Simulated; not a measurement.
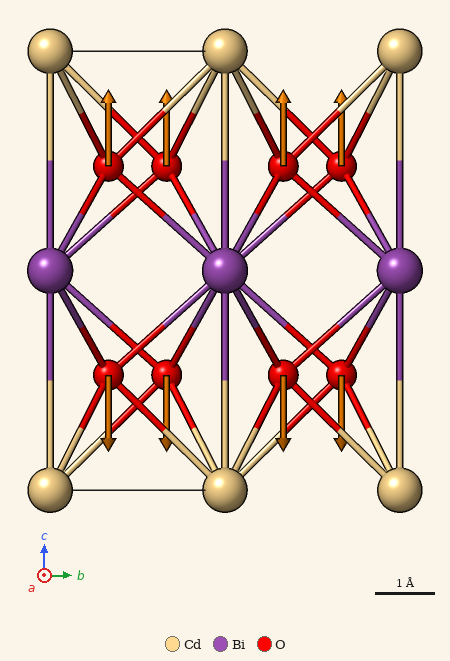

A relaxation of solid CdBiO4 (a generated structure, set up in P6/mmm) (coarse preliminary run). The starting structure is drawn; orange arrows show the displacements (the part carried along by the change of the cell is left out), 20 times their true length.

The picture is a ball-and-stick view of the cell of the calculation, repeated 1 × 2 × 1 with one cell outlined, seen along the a axis.

Computed with DFT PBE, scalar-relativistic, plane waves, PAW. Settings: plane-wave cutoff 420 eV; k-point mesh 6 × 6 × 2; occupations gaussian; smearing width 0.1 eV; no spin polarisation; cell and atoms relaxed; force threshold 0.04 eV/Å; at most 70 steps.

Question: Describe the change and its energy.

Answer: The largest moves relative to the cell, 0.066 Å, are those of O atoms. Bi and Cd stay in place. Cell: a = b 3.457 → 3.747 Å (+8.4 %), c 7.518 → 6.185 Å (−17.7 %). Volume −3.4 %. Near-neighbour distances that change, for instance: Bi–Cd 3.759 → 3.092 Å, Cd–O 2.806 → 2.665 Å, Bi–O 2.679 → 2.654 Å. Among the angles between lasting bonds that change: Bi–O–Bi 80.4° → 89.8°. The space group stays P6/mmm (No. 191). Over 7 accepted moves (9 points after the start) the energy falls by 392 meV per atom. Largest force component: 0.25 eV/Å at the start, 0.0012 eV/Å at the end. The pressure goes from 6.51 to 0.11 GPa. The SCF was repeated twice at an unchanged geometry on a basis and grid sized afresh for the cell, which shifted the energy by 8.7 meV per atom at most. Cost: 26 s on 1 thread of Arm Neoverse V2 (shared host), peak memory 0.37 GiB.

Limits of the set-up: the k-point mesh may be coarse for a cell with partly filled bands; an odd number of electrons was run without spin polarisation, which fails if the electron would localise.
